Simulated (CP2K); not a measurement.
# C 1s spectrum of fluoroacetonitrile

Fluoroacetonitrile (C₂H₂FN) as a free molecule: its C 1s excitations, computed by linear-response time-dependent DFT in CP2K (PBE with 45 % exact exchange, aug-cc-pVTZ basis) at a relaxed geometry; the core level is corrected by the GW2X method. Each line is drawn as a Gaussian of 0.6 eV full width. Dashed lines mark the ionisation thresholds.

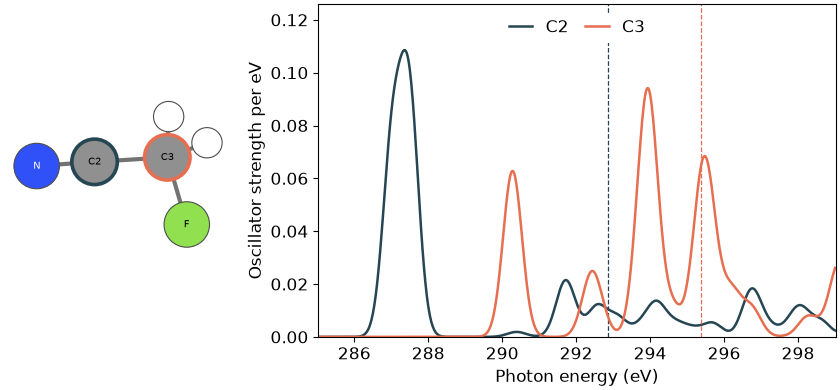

The first maxima lie at 287.4 eV for C2 (bonded to C and N) and 290.3 eV for C3 (bonded to C, F and two H). The level of C3 is the deepest: its ionisation energy, 295.4 eV, exceeds that of C2 by 2.5 eV. Against measured spectra such C 1s lines come out up to 2.5 eV too high, by how much varies from molecule to molecule. Vibrations aren't included. Past the threshold the finite basis replaces the continuum by separate lines, which shouldn't be read one by one.

Measured cost: 44 s on 2 threads of Arm Neoverse V1, shared host (CP2K, core-level spectrum, PBEh(45%), all-electron, C2H2FN, 6 atoms, basis aug-cc-pVTZ).
